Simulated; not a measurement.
## H6PbCNCl3 (Pm): a band-gap study from r2SCAN to G0W0 at the band limit

The study climbs from cheap functionals to G0W0 on H6PbCNCl3 (Pm) and then asks what each convergence step is worth.

Main program and level: unnamed code; density functionals, hybrids, G0W0, plane waves, PAW.

## (1) Starting point

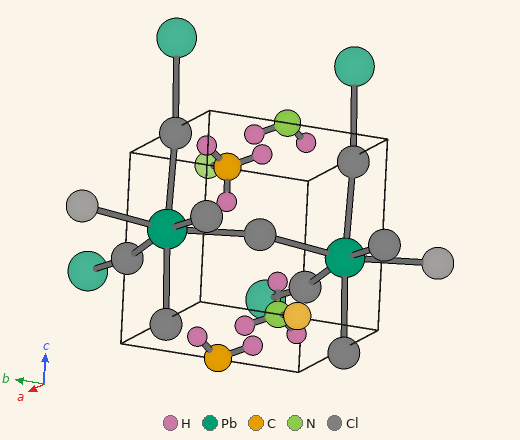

Start, viewed from a free direction; hydrogen pink, lead teal, carbon orange, nitrogen green, chlorine grey. Some periodic images of atoms are drawn too.

The cell and positions are those that the Materials Project relaxed with its own functionals (PBE, PBE+U or r2SCAN), kept fixed. Spin-orbit coupling is left out unless a step names it. The default PAW set here is soft_2. Its files were made with PBE.

## (2) r2SCAN bands

The cheap functional maps the bands first; the places of the edges decide which points the dearer methods must see.

This step: DFT, r2SCAN, plane waves, PAW.

Contents of input.yaml:

```yaml
crystal:
  lattice:
    - [5.752832, 0.0, 0.0]
    - [0.0, 5.764671, 0.0]
    - [-0.002604, 0.0, 5.855201]
  atoms:
    - { symbol: H, position: [0.879476, 0.5, 0.790423] }
    - { symbol: H, position: [0.813252, 0.344072, 0.047387] }
    - { symbol: H, position: [0.813252, 0.655928, 0.047387] }
    - { symbol: H, position: [0.229661, 0.354316, 0.978538] }
    - { symbol: H, position: [0.229661, 0.645684, 0.978538] }
    - { symbol: H, position: [0.170957, 0.5, 0.216412] }
    - { symbol: Pb, position: [0.473988, 0.0, 0.483874] }
    - { symbol: C, position: [0.894268, 0.5, 0.976848] }
    - { symbol: "N", position: [0.144932, 0.5, 0.040731] }
    - { symbol: Cl, position: [0.427891, 0.0, 0.975558] }
    - { symbol: Cl, position: [0.429192, 0.5, 0.520036] }
    - { symbol: Cl, position: [0.971826, 0.0, 0.43966] }
kpoints:
  mp_grid: { grid: [4, 4, 4] }
  band_path:
    path:
      - [0.0, 0.0, 0.0]
      - [0.0, 0.5, 0.0]
      - [0.0, 0.5, 0.5]
      - [0.0, 0.0, 0.5]
      - [0.0, 0.0, 0.0]
      - [-0.5, 0.0, 0.5]
      - [-0.5, 0.5, 0.5]
      - [0.0, 0.5, 0.0]
      - [-0.5, 0.5, 0.0]
      - [-0.5, 0.0, 0.0]
      - [0.0, 0.0, 0.0]
    npoints: 10
hamiltonian:
  xc: r2scan
scf:
  occupations: { method: fermi_dirac, width: 0.02 }
  n_extra_bands: 8
output:
  eigenvalues: true
  write_density: true
  write_potential: true
  elf: true
  volumetric_format: npy
```

The run is started by

```bash
$ dft run input.yaml --threads 3 --pin off --max-ram 92160MiB --backend cuda --events-out ev --progress --plain --runs-dir out --devices 1 --max-vram 13GiB
```

Numbers of over 12 decimals in the logs are rounded to 6 here.

The program printed:

```text
scf.n_extra_bands = 8 over 25 filled bands (N_el = 50.0): the run solves 33 bands
GPUs: using 1 of 1 available (devices: 1).
Engine: dft, x86_64-unknown-linux-gnu
Pseudopotentials: kind: paw
Pseudopotential: H, paw, valence charge 1, recommended cutoff 500 eV (meta_gga), H.paw
Pseudopotential: Pb, paw, valence charge 14, recommended cutoff 500 eV (meta_gga), Pb.paw
Pseudopotential: C, paw, valence charge 4, recommended cutoff 500 eV (meta_gga), C.paw
Pseudopotential: N, paw, valence charge 5, recommended cutoff 500 eV (meta_gga), N.paw
Pseudopotential: Cl, paw, valence charge 7, recommended cutoff 500 eV (meta_gga), Cl.paw
Functional definition: r2SCAN
  parameter k0 = 0.174
  parameter k1 = 0.065
  parameter a1 = 4.9479
  exchange = r2scan_x(k0 = k0, k1 = k1, a1 = a1)
  correlation = r2scan_c
device memory: the entry about to start is reckoned to put 3.5 GiB on a device that reports 43.1 GiB free (of which the cap on the GPU budget leaves the run 13.0 GiB)
GPU FFT provider: cuFFT
GPU libraries: cuBLAS 13.8.2, cuFFT 12.4.0, cuSOLVER 12.3.4
Crystal: 12 atoms, lattice volume = 194.177 Å³
Basis set: ecut = 500 eV, 4961 PW (Γ), exchange–correlation on 180×180×180 points (64 copies of the dense FFT grid, shifted against one another)
Bands: 33, of which v1, the nominal top of the filled ones, is band 25 counted from 1 (24 counted from 0)
Symmetry: 2 space group operations
Space group: Pm (ITA 6), of the structure as read, at distance tolerance 5.8e-5 Å
k-points: 30 of 64 (time reversal used)
Non-local potential: H, projectors of the file, l = 0: 2, l = 1: 1
Non-local potential: Pb, projectors of the file, l = 0: 2, l = 1: 2, l = 2: 2, l = 3: 2
Non-local potential: C, projectors of the file, l = 0: 2, l = 1: 2, l = 2: 1
Non-local potential: N, projectors of the file, l = 0: 2, l = 1: 2, l = 2: 1
Non-local potential: Cl, projectors of the file, l = 0: 2, l = 1: 2, l = 2: 2
PAW form: soft (Blöchl's): semilocal exchange-correlation on the pseudo side does not see the compensation charge
PAW frozen core: Pb, regenerated for the run's functional (the file was generated under x = pbe(κ = 0.804, μ = 0.219515), c = pbe(β = 0.066725))
PAW frozen core: C, regenerated for the run's functional (the file was generated under x = pbe(κ = 0.804, μ = 0.219515), c = pbe(β = 0.066725))
PAW frozen core: N, regenerated for the run's functional (the file was generated under x = pbe(κ = 0.804, μ = 0.219515), c = pbe(β = 0.066725))
PAW frozen core: Cl, regenerated for the run's functional (the file was generated under x = pbe(κ = 0.804, μ = 0.219515), c = pbe(β = 0.066725))
PAW one-centre angular grid: H, 302 points (default); XC on 160 Gauss nodes
PAW one-centre angular grid: Pb, 590 points (default); XC on 160 Gauss nodes
PAW one-centre angular grid: C, 302 points (default); XC on 239 of its mesh's 2573 points in the sphere
PAW one-centre angular grid: N, 302 points (default); XC on 160 Gauss nodes
PAW one-centre angular grid: Cl, 302 points (default); XC on 160 Gauss nodes
Initial density: superposition of atomic densities (neutral atoms: chi_scale 0, normalization atom), corrected by the library's trained network
Initial wavefunctions: pseudopotential atomic-orbital guess
GPU buffer pool allocated for 91125 grid points (all kernels)
GPU transforms: local potential and band sums: pruned to the plane-wave sphere, on 45×45×45
Functional: x = r2scan, c = r2scan; τ floored in thin density (d = 2e-4 eV/Å³)
SCF iter   1: F=—  HF=-15911.957719 eV  |F-HF|=—  |Δ(HF+E_count)|=         —  Δρ=4.74e-3  dr2=2.67e-2  dr2_τ=4.44e-1  ethr=1.77e-3  ⟨swp⟩=9.2  Hψ=5736  notcnv=0
preconditioner: auto → Resta (q_TF=auto, 2.176 Å⁻¹)  ε∞=2.6  [insulator: Δε(μ)=2.941 eV  Ē_g=14.612 eV  σ=0.020 eV  W_gap=1.00  n_scr=28 (ndim 8)  ℏωp=18.5 eV  f_vac=0.116  D(μ)=0.00/eV (n_scr^D=0)  ε∞_Penn≈2.6]
SCF iter   2: F=—  HF=-15911.783205 eV  |F-HF|=—  |Δ(HF+E_count)|=   1.75e-1  Δρ=2.52e-3  dr2=8.27e-3  dr2_τ=3.44e-4  ethr=5.35e-5  ⟨swp⟩=3.0  Hψ=2178  notcnv=0  defer=120
SCF iter   3: F=—  HF=-15911.780845 eV  |F-HF|=—  |Δ(HF+E_count)|=   2.36e-3  Δρ=6.15e-4  dr2=6.95e-4  dr2_τ=1.31e-4  ethr=1.65e-5  ⟨swp⟩=2.1  Hψ=1472  notcnv=0  defer=120
SCF iter   4: F=—  HF=-15911.780819 eV  |F-HF|=—  |Δ(HF+E_count)|=   2.60e-5  Δρ=1.37e-4  dr2=4.65e-5  dr2_τ=8.09e-6  ethr=1.39e-6  ⟨swp⟩=2.4  Hψ=1659  notcnv=0  defer=120
SCF iter   5: F=—  HF=-15911.780856 eV  |F-HF|=—  |Δ(HF+E_count)|=   3.72e-5  Δρ=4.03e-5  dr2=4.95e-6  dr2_τ=2.60e-7  ethr=9.31e-8  ⟨swp⟩=2.0  Hψ=1470  notcnv=0  defer=120
SCF iter   6: F=—  HF=-15911.780860 eV  |F-HF|=—  |Δ(HF+E_count)|=   3.80e-6  Δρ=1.77e-5  dr2=7.84e-7  dr2_τ=8.65e-8  ethr=9.90e-9  ⟨swp⟩=2.0  Hψ=1620  notcnv=0  defer=120
SCF iter   7: F=—  HF=-15911.780860 eV  |F-HF|=—  |Δ(HF+E_count)|=   1.82e-7  Δρ=7.17e-6  dr2=1.03e-7  dr2_τ=1.42e-8  ethr=1.57e-9  ⟨swp⟩=2.0  Hψ=1597  notcnv=0  defer=120
SCF iter   8: F=-15911.780860 eV  HF=-15911.780860 eV  |F-HF|=6.01e-9  |Δ(HF+E_count)|=   2.78e-8  Δρ=1.31e-6  dr2=4.52e-9  dr2_τ=2.53e-10  ethr=2.00e-10  ⟨swp⟩=10.1  Hψ=3590  notcnv=0
SCF 1 converged in 8 iterations: F = -15911.780860 eV  dr2 = 4.52e-9
[...]
device memory: the entry about to start is reckoned to put 2.7 GiB on a device that reports 44.8 GiB free (of which the cap on the GPU budget leaves the run 13.0 GiB)
NSCF: frozen V_eff on 101 k-points
SCF converged after 8 iterations
Free energy (F): -15911.780860 eV
Harris-Foulkes:  -15911.780860 eV  (|F-HF|=6.01e-9)
Internal energy: -15911.780860 eV  (E = F + TS)
E sigma→0 (E₀):  -15911.780860 eV
Fermi energy:    2.910858 eV
--- Per-component energies (eV) ---
  E_band       = -370.413268
  E_kinetic    = 1071.263676
  E_local      = -3122.848806  (includes V_loc(G=0)·N_el)
  E_nonlocal   = 517.740983
  E_hartree    = 1123.363727
  E_xc         = -680.538128
  E_vxc        = -774.936344  (∫ρ·V_xc dr)
  E_paw        = -12662.990933  (= ΣΔE_a)
  E_vpaw       = -353.890955  (= ΣTr[D̂ρ^β])
  E_aug_tail   = -0.002660  (compensation charges beyond the density's cutoff)
  E_vtau       = 45.533323  (kinetic-family band-sum trace: ∫τ·v_τ [+ j·A + Jᵃ·Aᵃ] dr)
  E_ewald      = -2158.270663
  E_core_change = 0.501944  (= ΣΔE_core)
  E_smearing   = -0.000000  (= −TS)
  E_closure    = -0.000000  (closes the sum)
  Σ components = -15911.780860   (vs F -15911.780860, Δ=0.00e0)
--- Band table (eV; the first three rows and the last of 30) ---
  k-point 0: bands = [... 21 lower, -0.5488, -0.4153, -0.0849, -0.0561, 6.3396, 7.3415, 7.5292, 7.9625, ... 4 higher]
  k-point 1: bands = [... 21 lower, -0.5337, -0.3814, -0.0924, -0.0457, 6.2089, 6.7991, 7.3491, 7.8583, ... 4 higher]
  k-point 2: bands = [... 21 lower, -0.3666, -0.3448, -0.1002, 0.0992, 5.0888, 7.2275, 7.4221, 7.7257, ... 4 higher]
  k-point 29: bands = [... 21 lower, -0.3908, 0.0818, 0.0932, 1.4383, 4.3876, 4.4168, 4.6459, 7.7704, ... 4 higher]
```

Elapsed: 6.6 s, on 1 × NVIDIA H100 80GB HBM3 (shared by 6 runs) with 3 threads of AMD EPYC 7R13 (Zen 3), shared host; peak memory 1.3 GiB.

Reading the cycles: dr2 is the Hartree energy of the density residual (eV), the measure of convergence; HF is the Harris–Foulkes estimate of the energy, which meets the free energy F at convergence.

This step gave:

```
filled bands         : 25
gap                  : 2.943 eV
valence top at       : E
conduction bottom at : k = (-0.500, 0.450, 0.500)
least direct gap     : 2.949 eV
```

The gap is indirect, with the least direct gap 0.006 eV higher.

Electronic bands along the path, in eV, zero at the top of the highest nominally filled band:

```
point  band 22  band 23  band 24  band 25  band 26  band 27  band 28  band 29
    Γ    -1.99    -1.85    -1.52    -1.49     4.90     5.90     6.09     6.52
    Z    -1.86    -1.69    -1.52    -1.29     3.79     5.54     6.15     6.31
    D    -1.85    -1.66    -1.66    -0.75     3.31     3.40     5.82     6.71
    B    -1.80    -1.78    -1.54    -1.34     3.65     5.79     5.98     6.29
    Γ    -1.99    -1.85    -1.52    -1.49     4.90     5.90     6.09     6.52
    A    -2.00    -1.66    -1.35    -0.52     3.29     3.53     5.44     6.11
    E    -1.83    -1.36    -1.35     0.00     2.95     2.98     3.21     6.33
    Z    -1.86    -1.69    -1.52    -1.29     3.79     5.54     6.15     6.31
   C2    -1.99    -1.66    -1.34    -0.40     3.36     3.51     5.37     6.30
   Y2    -1.88    -1.63    -1.60    -0.93     3.83     5.20     5.73     5.74
    Γ    -1.99    -1.85    -1.52    -1.49     4.90     5.90     6.09     6.52
```

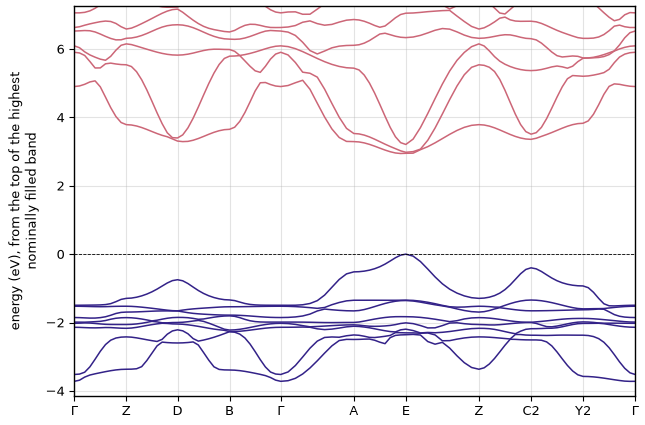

Electronic bands along the path; lines of filled and empty bands in two colours.

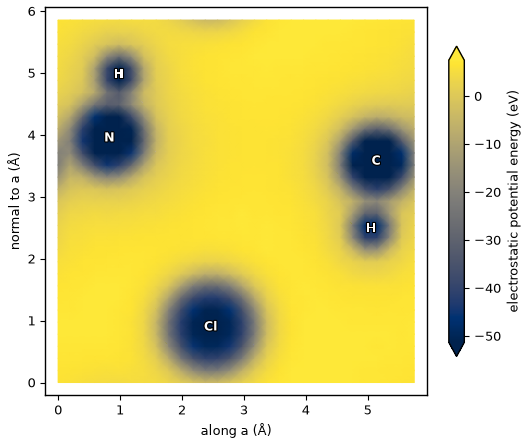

Electrostatic potential energy in the ac plane at fractional y = 0.500, with atoms of H and C and N and Cl within 0.2 Å of it. With pseudopotentials it is smooth inside the atoms' cores, unlike the true potential. The map starts off the cell's origin, so that atoms lie inside it.

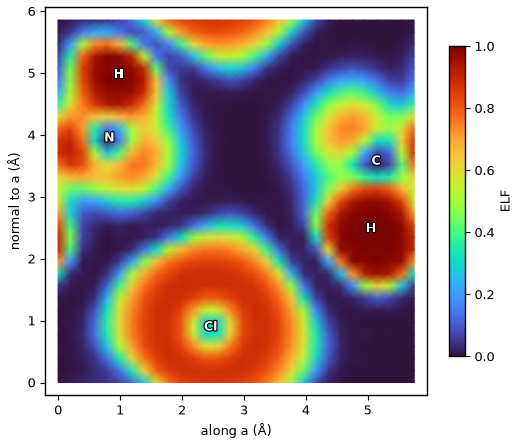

ELF in the ac plane at fractional y = 0.500, with atoms of H and C and N and Cl within 0.2 Å of it. It is the smooth field of the valence electrons, not physical close to the nuclei. The map starts off the cell's origin, so that atoms lie inside it.

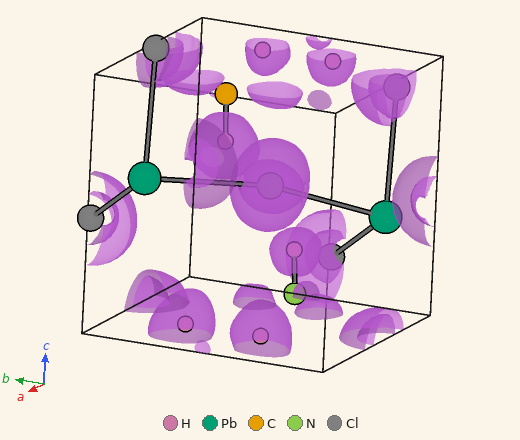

Surface of ELF = 0.85. Bonds to atoms that aren't drawn are left out.

## (3) LDA

A second semilocal functional shows how much of the gap hangs on that choice alone.

This step: DFT, LDA, plane waves, PAW.

Changes to input.yaml since step 2:

```diff
@@ -26,14 +26,12 @@
       - [0.0, 0.0, 0.5]
-      - [0.0, 0.0, 0.0]
       - [-0.5, 0.0, 0.5]
       - [-0.5, 0.5, 0.5]
-      - [0.0, 0.5, 0.0]
       - [-0.5, 0.5, 0.0]
       - [-0.5, 0.0, 0.0]
-      - [0.0, 0.0, 0.0]
-    npoints: 10
+      - [-0.5, 0.45, 0.5]
+    npoints: 1
 hamiltonian:
-  xc: r2scan
+  xc: lda
 scf:
-  occupations: { method: fermi_dirac, width: 0.02 }
+  occupations: { method: fixed }
   n_extra_bands: 8
@@ -41,5 +39 @@
   eigenvalues: true
-  write_density: true
-  write_potential: true
-  elf: true
-  volumetric_format: npy
```

The program printed:

```text
[...]
GPUs: using 1 of 1 available (devices: 1).
[...]
GPU FFT provider: cuFFT
GPU libraries: cuBLAS 13.8.2, cuFFT 12.4.0, cuSOLVER 12.3.4
Crystal: 12 atoms, lattice volume = 194.177 Å³
Basis set: ecut = 420 eV, 3807 PW (Γ)
Bands: 33, of which v1, the nominal top of the filled ones, is band 25 counted from 1 (24 counted from 0)
Symmetry: 2 space group operations
[...]
--- Band table (eV; the first three rows and the last of 30) ---
  k-point 0: bands = [... 21 lower, -0.4182, -0.2796, 0.0492, 0.0761, 5.6248, 6.6890, 6.8676, 7.2620, ... 4 higher]
  k-point 1: bands = [... 21 lower, -0.4121, -0.2448, 0.0404, 0.0715, 5.5661, 6.0990, 6.7016, 7.1850, ... 4 higher]
  k-point 2: bands = [... 21 lower, -0.2467, -0.2265, 0.0310, 0.1605, 4.4636, 6.5910, 6.7312, 7.0299, ... 4 higher]
  k-point 29: bands = [... 21 lower, -0.2566, 0.2153, 0.2314, 1.3708, 3.7520, 3.7730, 3.9943, 7.0741, ... 4 higher]
[key lines of the parts left out:]
SCF converged after 8 iterations
Free energy (F): -15451.972910 eV
Fermi energy:    1.370778 eV
```

The job ended after 4.3 s (1 × NVIDIA H100 80GB HBM3 (shared by 6 runs) with 3 threads; peak memory 0.92 GiB).

This step gave:

```yaml
gap: 2.373 eV
valence_top_at: E
conduction_bottom_at: k = (-0.500, 0.450, 0.500)
least_direct_gap: 2.381 eV
```

The gap stands −0.57 eV against r2SCAN.

## (4) r2SCAN+SOC

Spin-orbit coupling can split or shift the edges; a non-collinear run measures by how much.

This step: DFT, r2SCAN with spin-orbit coupling, plane waves, PAW.

Changes to input.yaml since step 3:

```diff
@@ -33,6 +33,9 @@
 hamiltonian:
-  xc: lda
+  xc: r2scan
 scf:
   occupations: { method: fixed }
-  n_extra_bands: 8
+  n_extra_bands: 16
+magnetization:
+  noncollinear: true
+  spin_orbit: true
 output:
```

The program printed:

```text
[...]
GPUs: using 1 of 1 available (devices: 1).
[...]
non-collinear run that drives no moment, with spin-orbit: no starting moment large enough to seed its density (crystal.atoms[].spin), no starting occupations that ask for one, no magnetisation constraint and no magnetic field, so the semilocal B_xc is pinned to zero
[...]
GPU FFT provider: cuFFT
[...]
k-point 0: bands = [... 46 lower, -0.1303, -0.1303, -0.0570, -0.0570, 6.2238, 6.2238, 6.4211, 6.4211, ... 12 higher]
  k-point 1: bands = [... 46 lower, -0.1326, -0.1257, -0.0542, -0.0470, 5.5227, 5.7104, 6.6958, 6.7970, ... 12 higher]
  k-point 2: bands = [... 46 lower, -0.1201, -0.1201, 0.1011, 0.1011, 4.6659, 4.6659, 7.0083, 7.0083, ... 12 higher]
  k-point 29: bands = [... 46 lower, 0.0923, 0.0923, 1.4485, 1.4485, 3.2034, 3.2034, 4.8835, 4.8835, ... 12 higher]
[key lines of the parts left out:]
SCF converged after 9 iterations
Magnetization: |M| = 0.0000 μB,  M = (+0.0000, +0.0000, +0.0000) μB
Free energy (F): -15877.006919 eV
Fermi energy:    1.448512 eV
```

Wall time 16 s (1 × NVIDIA H100 80GB HBM3 (shared by 6 runs) with 3 threads); peak memory 1.4 GiB; 36 s of CPU time.

Numbers from this step:

```
gap                  : 1.709 eV
valence top at       : E
conduction bottom at : k = (-0.500, 0.450, 0.500)
least direct gap     : 1.722 eV
```

The gap stands −1.23 eV against r2SCAN.

## (5) HSE06

HSE06 mixes in a quarter of exact exchange at short range. Exchange couples all pairs of k points, which makes a full band path dear, so levels are read on the mesh and at chosen points.

This step: DFT, HSE06, plane waves, PAW.

Changes to input.yaml since step 4:

```diff
@@ -33,9 +33,6 @@
 hamiltonian:
-  xc: r2scan
+  xc: hse06
 scf:
   occupations: { method: fixed }
-  n_extra_bands: 16
-magnetization:
-  noncollinear: true
-  spin_orbit: true
+  n_extra_bands: 8
 output:
```

The program printed:

```text
[...]
GPUs: using 1 of 1 available (devices: 1).
[...]
davidson cushion auto → on  (no smearing: the cushion is to keep the highest requested band from converging to the state above it; pin scf.eigensolver.cushion to override)
[...]
GPU FFT provider: cuFFT
GPU libraries: cuBLAS 13.8.2, cuFFT 12.4.0, cuSOLVER 12.3.4
Crystal: 12 atoms, lattice volume = 194.177 Å³
Basis set: ecut = 420 eV, 3807 PW (Γ)
[...]
Fermi energy:    1.204554 eV
[...]
--- Band table (eV; the first three rows and the last of 30) ---
  k-point 0: bands = [... 21 lower, -1.1149, -0.9754, -0.6448, -0.6170, 6.5921, 7.6366, 7.8207, 8.2418, ... 4 higher]
  k-point 1: bands = [... 21 lower, -1.0906, -0.9444, -0.6518, -0.5802, 6.4366, 7.0619, 7.6420, 8.1626, ... 4 higher]
  k-point 2: bands = [... 21 lower, -0.9349, -0.8949, -0.6593, -0.3147, 5.2519, 7.5226, 7.7006, 8.0274, ... 4 higher]
  k-point 29: bands = [... 21 lower, -0.9568, -0.4785, -0.4636, 1.2046, 4.5346, 4.5585, 4.7809, 8.0654, ... 4 higher]
[key lines of the parts left out:]
Free energy (F): -15888.253899 eV
```

It took 42 s on 1 × NVIDIA H100 80GB HBM3 (shared by 6 runs) with 3 threads; peak memory 1.7 GiB.

This step gave:

```yaml
gap: 3.322 eV
valence_top_at: E
conduction_bottom_at: k = (-0.500, 0.450, 0.500)
least_direct_gap: 3.330 eV
```

The gap stands +0.38 eV against r2SCAN.

## (6) PBE0

PBE0 differs from HSE06 by long-range exchange, so the pair shows what that tail is worth.

This step: DFT, PBE0, plane waves, PAW.

Changes to input.yaml since step 5:

```diff
@@ -33,3 +33,3 @@
 hamiltonian:
-  xc: hse06
+  xc: pbe0
 scf:
```

The program printed:

```text
[...]
GPUs: using 1 of 1 available (devices: 1).
[...]
GPU FFT provider: cuFFT
GPU libraries: cuBLAS 13.8.2, cuFFT 12.4.0, cuSOLVER 12.3.4
Crystal: 12 atoms, lattice volume = 194.177 Å³
Basis set: ecut = 420 eV, 3807 PW (Γ)
Bands: 33, of which v1, the nominal top of the filled ones, is band 25 counted from 1 (24 counted from 0)
Symmetry: 2 space group operations
[...]
k-points: 30 of 64 (time reversal used)
[...]
Fermi energy:    0.865340 eV
[...]
--- Band table (eV; the first three rows and the last of 30) ---
  k-point 0: bands = [... 21 lower, -1.5176, -1.3780, -1.0470, -1.0190, 6.9488, 8.0060, 8.1877, 8.6073, ... 4 higher]
  k-point 1: bands = [... 21 lower, -1.4919, -1.3464, -1.0543, -0.9777, 6.7925, 7.4229, 8.0106, 8.5365, ... 4 higher]
  k-point 2: bands = [... 21 lower, -1.3367, -1.2982, -1.0621, -0.6907, 5.5894, 7.8925, 8.0674, 8.3975, ... 4 higher]
  k-point 29: bands = [... 21 lower, -1.3551, -0.8762, -0.8609, 0.8653, 4.8591, 4.8826, 5.1054, 8.4332, ... 4 higher]
[key lines of the parts left out:]
Free energy (F): -15886.000271 eV
```

The job ended after 45 s (1 × NVIDIA H100 80GB HBM3 (shared by 6 runs) with 3 threads; peak memory 1.7 GiB; 67 s of CPU time).

Numbers from this step:

```yaml
gap: 3.984 eV
valence_top_at: E
conduction_bottom_at: k = (-0.500, 0.450, 0.500)
least_direct_gap: 3.994 eV
```

The gap stands +1.04 eV against r2SCAN.

(Continued in part 2 of 3.)

[Paths, hosts, dates, memory and timing lines, banners, echoed tables and standing remarks are left out of the program output.]

[Logs are printed without paths, hosts, clocks, repeated set-up lines and the standing remarks that a program may print on its own settings, such as how far it seeks lower states.]

[Runs of the session that timed out or met a known fault of the program may be left out.]

[Cells called generated may have been cut or substituted from an entry of the Crystallography Open Database or the Materials Project.]

[Hosts, paths, dates, database ids (printed as entryN), source tags and the programs' standing remarks are cut or masked in the printed files.]
